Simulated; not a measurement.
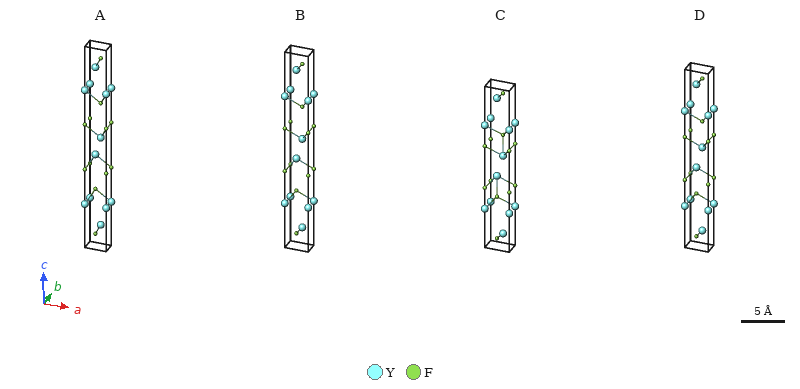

4 geometries from one relaxation of solid YF (a generated structure, set up in R-3m) (coarse preliminary run), in shuffled order. A ball-and-stick model of the conventional cell (3 times the calculation's cell), seen slightly off an axis. Lengths and directions refer to the drawn axes.

Method: DFT PBE, scalar-relativistic, plane waves, PAW. (plane-wave cutoff 420 eV; k-point mesh 6 × 6 × 6; occupations gaussian; smearing width 0.1 eV; no spin polarisation; cell and atoms relaxed; force threshold 0.05 eV/Å; at most 80 steps)

Put them in the order of the run, from the start to the converged end.

A, B, D, C. They are steps 0, 4, 9, 20, at +394 meV per atom, +83.7 meV per atom, +56.9 meV per atom relative to the last. The largest moves relative to the cell, 0.47 Å, are those of Y atoms. Largest moves by element: Y 0.47 Å, F 0.34 Å. The volume changes by +5.2 %, with a = b 3.290 → 3.769 Å (+14.6 %), c 24.132 → 19.343 Å (−19.8 %). Among the contacts that change: F–Y 4.138 → 2.512 Å, Y–Y 3.077 → 3.604 Å, Y–Y 3.290 → 3.769 Å, F–Y 2.411 → 2.422 Å. New bonds form, among them: F–Y (4.14 → 2.51 Å). Bond angles that change, for instance: F–Y–F 86.0° → 102.2°, Y–F–Y 86.0° → 102.2°. The space group stays R-3m (No. 166). After 15 accepted moves (20 points after the start) the energy has fallen by 394 meV per atom. Largest force component: 3.8 eV/Å at the start, 0.002 eV/Å at the end. The pressure goes from 10.26 to −0.06 GPa. The line search rejected the trial steps at points 11, 12, 15 of the run. At 2 points the geometry stayed and the basis and grid were re-selected for the new cell (energy shift of 28.4 meV per atom at most each time). Cost: 28 s on 2 threads of Oxide Virtual Turin-like Processor (Zen 5), with other jobs on the host, peak memory 0.43 GiB.
